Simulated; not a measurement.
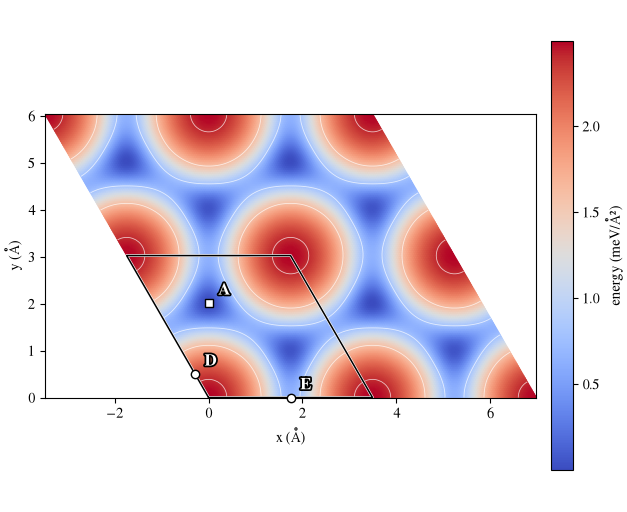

A bilayer of two BAsF₂ sheets of the chair type, the upper one turned by 180 degrees about the normal (8 atoms in the cell). The upper layer of a bilayer is slid over the lower one; relaxed at each slide: the heights of all atoms; the origin of the map has F8 above F3. Places are given modulo a cell vector. The map is drawn in real space over the plane of the slide. The grid has 6 × 6 points; 10 points were computed and 26 follow by symmetry. Energies: meV/Å², counted from the lowest grid point. Method: DFT PBE+D3(BJ), scalar-relativistic, plane waves, PAW. Settings: cutoff 420 eV, k-mesh 9×9×1, gaussian smearing 0.05 eV, no spin polarisation.

Drawn: a smooth colour map with a few white contour lines, the outline of one cell of the 2 × 2 shown, lettered points. Between grid points the surface is interpolated.

**What kind of point is each of A, E: minimum, saddle, maximum or slope?**

A: minimum; E: saddle point. (In these two coordinates alone; a stationary point may lie a little off the grid point.)

**Rank the lettered points by energy, lowest first.**

A (0.00 meV/Å²), E (0.64 meV/Å²), D (2.28 meV/Å²).

Time and hardware: the run behind this (8 atoms in its input) took 50 min (wall time) on one thread of Arm Neoverse N1. Command: `dft run input.yaml --threads 1 --pin off --max-ram 3072MiB --backend cpu --events-out ev --progress --plain --runs-dir out`. The host was shared, so the time is rough. The program was a development build.
